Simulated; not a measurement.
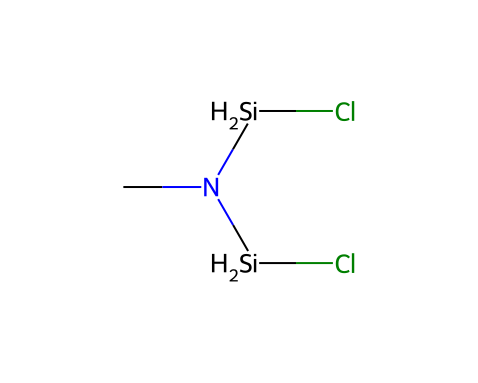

Structural formula above. The computed structure is the end point of a PBE0-D4/def2-TZVP optimisation. No frequency run is at hand to confirm it as a minimum.

Describe the 3D structure.

Formula CH₇Cl₂NSi₂. As SMILES it reads `CN([SiH2]Cl)[SiH2]Cl`. It has no ring. Among its groups: Si–H bond, Si–N bond. Coordination: 1 C tetrahedral; 1 N trigonal planar; 2 Si tetrahedral.

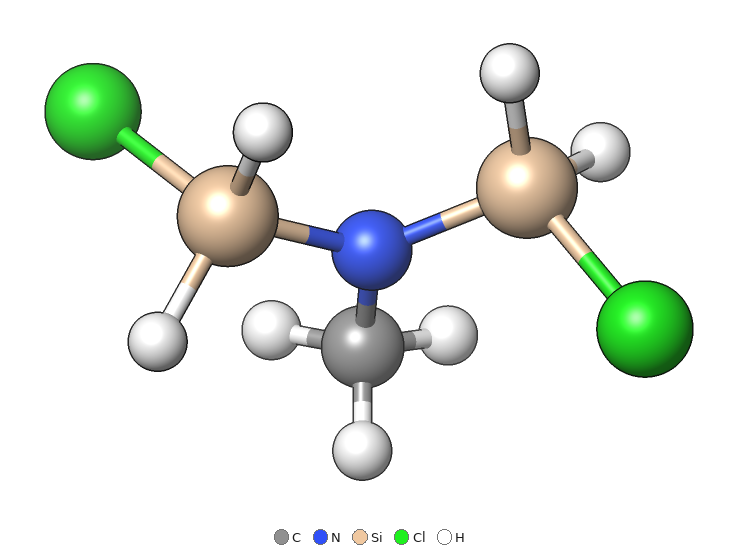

Timing: the PBE0-D4/def2-TZVP relaxation behind this took 1.7 min (wall time) on one NVIDIA H100 GPU, with 2 threads of AMD EPYC 7R13. Shared host and GPU; development build.
